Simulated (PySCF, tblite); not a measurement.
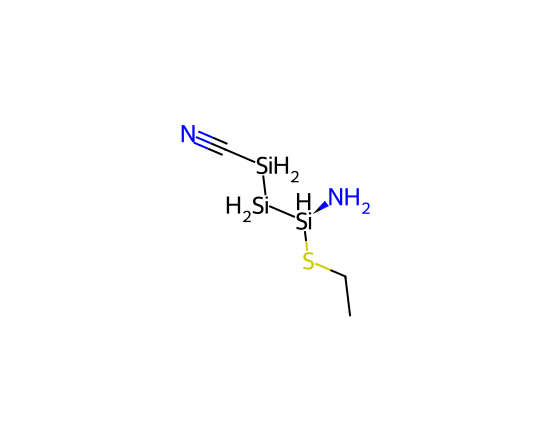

2D structure.

**Write the SMILES.**

CCS[Si@H](N)[SiH2][SiH2]C#N

**What is the molecular formula?**

C3H12N2SSi3.

**An optimisation with GFN2-xTB gave a structure of which point group?**

C1.

More results for the same structure follow; atom numbers are the same in all pictures, views and colours differ. The geometry was computed by an optimisation with GFN2-xTB. A GFN2-xTB frequency run at this geometry shows a minimum.

### Geometry

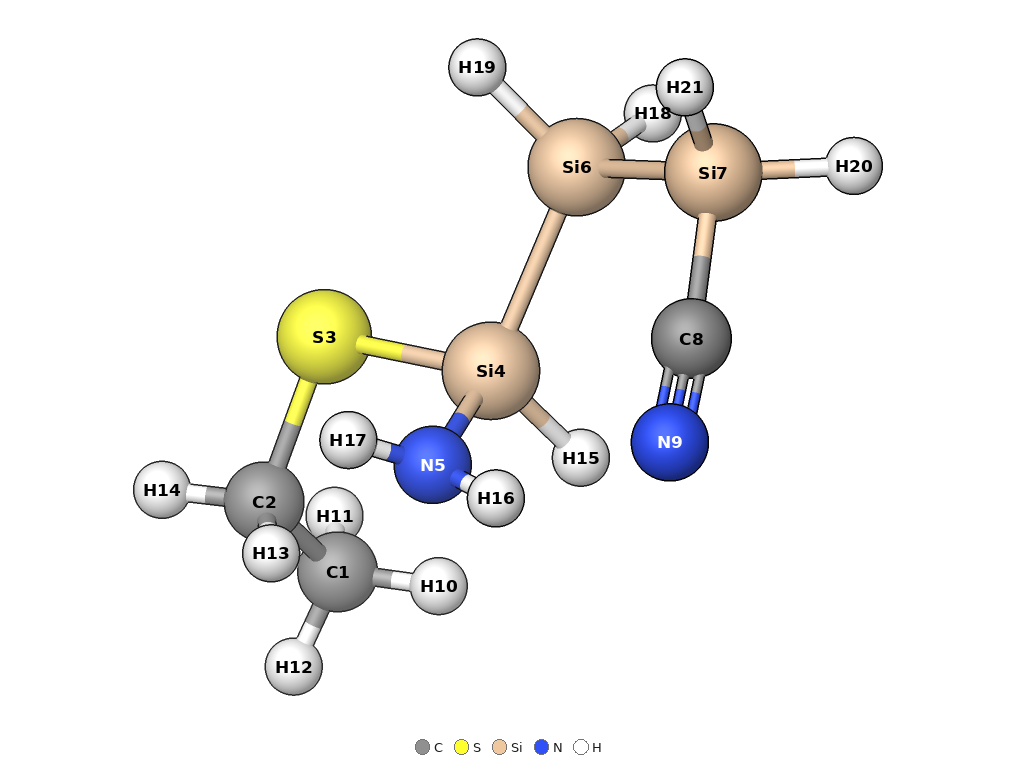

A GFN2-xTB frequency run at this geometry shows a minimum.

Estimate the angles C1–C2–H14, C2–C1–H11, C2–C1–H12, S3–Si4–H15, Si4–N5–H16, Si4–N5–H17, Si4–Si6–H18, Si4–Si6–H19, N5–Si4–Si6, Si6–Si4–H15, Si6–Si7–H20, C8–Si7–H20.

```
      angle  degrees
  C1–C2–H14    110.9
  C2–C1–H11    110.3
  C2–C1–H12    109.8
 S3–Si4–H15    108.7
 Si4–N5–H16    118.8
 Si4–N5–H17    119.4
Si4–Si6–H18    112.3
Si4–Si6–H19    113.8
 N5–Si4–Si6    118.6
Si6–Si4–H15    114.3
Si6–Si7–H20    117.9
 C8–Si7–H20    102.9
```

### Electronic properties

A GFN2-xTB frequency run at this geometry shows a minimum. Method: PBE0/pcSseg-1, gas phase (PySCF 2.14.0).

**What is the HOMO–LUMO gap?**

5.80 eV.

**Estimate the dipole moment.**

1.54 D.

**Estimate the HOMO energy (Kohn–Sham orbital).**

−6.93 eV.

### Quadrupole coupling

A GFN2-xTB frequency run at this geometry shows a minimum. Electric field gradients from the ground-state density, PBE0/pcSseg-1 (PySCF 2.14.0), non-relativistic apart from any core potentials.

Give the largest field-gradient component, the quadrupole coupling constant and the asymmetry for 33S at S3 (Q = −67.81 mb), 14N at N5 (Q = 20.44 mb), 14N at N9 (Q = 20.44 mb), 2H at H10 (Q = 2.86 mb), 2H at H11 (Q = 2.86 mb).

| atom | V_zz (a.u.) | e²qQ/h (MHz) | η |
| --- | --- | --- | --- |
| S3 | −2.130 | 33.9 | 0.93 |
| N5 | −0.857 | −4.12 | 0.27 |
| N9 | −1.103 | −5.30 | 0.04 |
| H10 | 0.313 | 0.210 | 0.03 |
| H11 | 0.312 | 0.210 | 0.03 |

### Charges

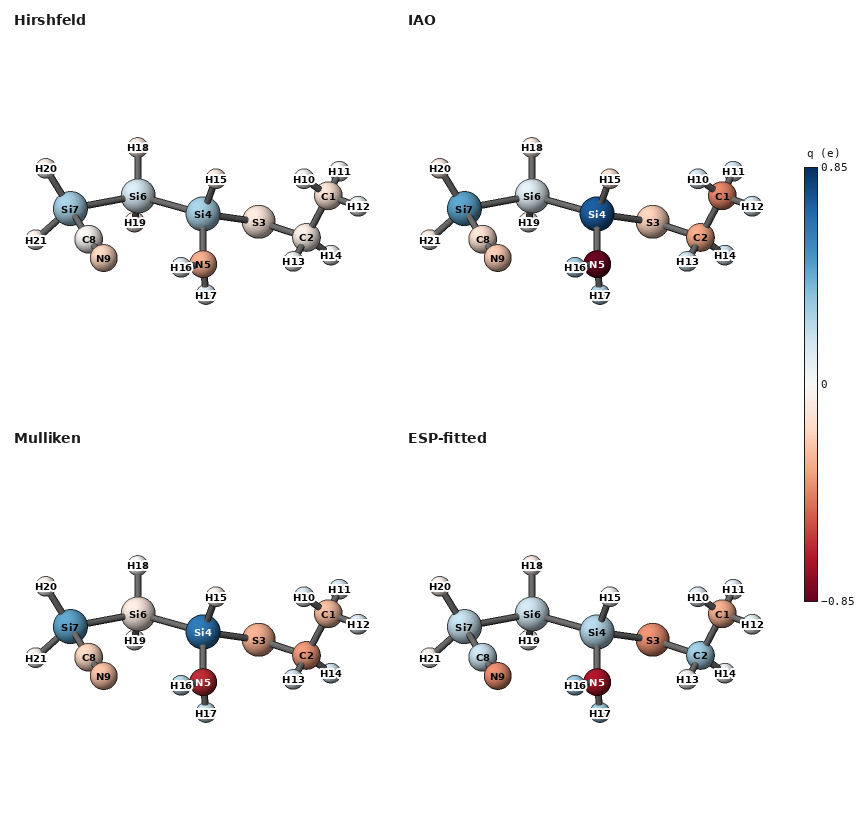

Atomic charges of one calculation by 4 schemes, on one colour scale. A GFN2-xTB frequency run at this geometry shows a minimum. Computed with PBE0/pcSseg-1 (PySCF 2.14.0).

**Which scheme gives the most polar picture (largest mean size of the charges)?**

The IAO charges are the largest in size here, and the Hirshfeld charges the smallest.

**On which atom do the schemes disagree most?**

On C2 (from −0.37 to 0.30 e).

List the charges (e), one line for each set of equivalent atoms.

```tsv
atom	Hirshfeld	IAO	Mulliken	ESP-fitted
C1	−0.12	−0.42	−0.26	−0.31
C2	−0.06	−0.32	−0.37	0.30
S3	−0.11	−0.20	−0.30	−0.39
Si4	0.28	0.71	0.61	0.25
N5	−0.31	−0.84	−0.63	−0.69
Si6	0.15	0.11	−0.09	0.18
Si7	0.29	0.46	0.45	0.20
C8	−0.03	−0.14	−0.18	0.19
N9	−0.19	−0.22	−0.25	−0.40
H10	0.04	0.14	0.13	0.09
H11	0.04	0.15	0.12	0.08
H12	0.05	0.14	0.12	0.07
H13	0.04	0.16	0.16	−0.04
H14	0.05	0.16	0.16	0.04
H15	−0.08	−0.13	−0.05	−0.02
H16	0.10	0.27	0.22	0.31
H17	0.12	0.26	0.20	0.31
H18	−0.07	−0.07	0.00	−0.06
H19	−0.06	−0.07	0.00	−0.04
H20	−0.06	−0.08	−0.03	−0.04
H21	−0.06	−0.08	−0.03	−0.04
```

### Bond orders

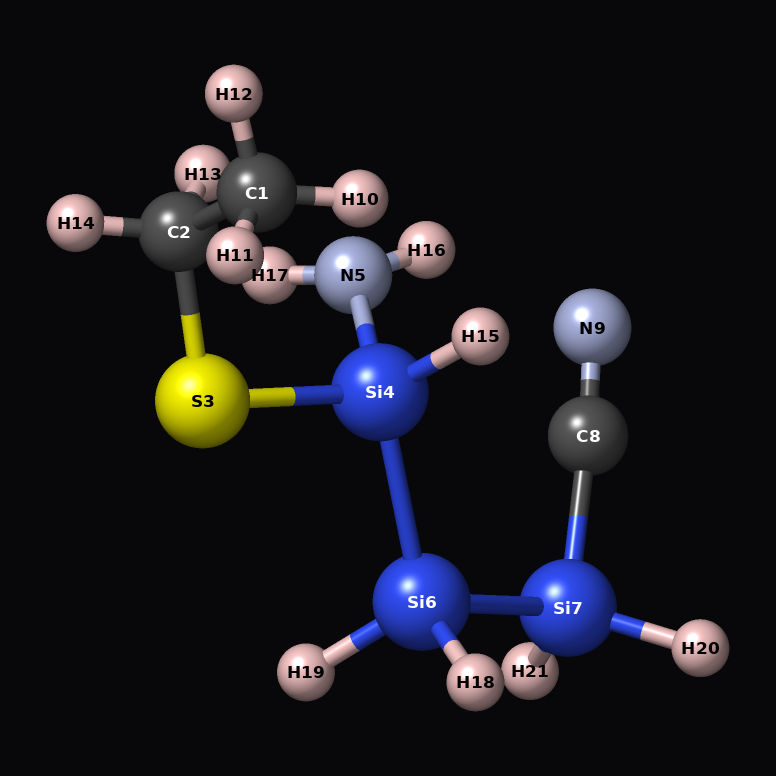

Every bond is drawn as one stick. A GFN2-xTB frequency run at this geometry shows a minimum. Method: PBE0/pcSseg-1 (PySCF 2.14.0).

**Which bond between heavy atoms has the highest Mayer bond order?**

C8–N9, 2.88, at a length of 1.148 Å.

List the Mayer bond orders of C1–C2, C2–S3, S3–Si4, Si4–N5, Si4–Si6, Si6–Si7, Si7–C8, C8–N9 (bonds between heavy atoms, one of each equivalent set).

```
   bond  Mayer order  length (Å)
  C1–C2         1.03       1.515
  C2–S3         0.99       1.827
 S3–Si4         1.00       2.158
 Si4–N5         1.02       1.722
Si4–Si6         0.81       2.325
Si6–Si7         0.86       2.326
 Si7–C8         0.81       1.869
  C8–N9         2.88       1.148
```

Mulliken values depend strongly on the basis set and can even reverse the polarity of a bond. The geometry is semi-empirical. Around Si such bond lengths and angles can be off by a tenth of an ångström or more and by several degrees, and values that hang on the shape move with them.

Wall time with 21 atoms in the input: PBE0/pcSseg-1 NMR shielding in PySCF, 2.3 min, on one thread of Intel Xeon at 2.5 GHz. Time covers all that its run computed. The hosts were shared with other jobs, which can slow a run.
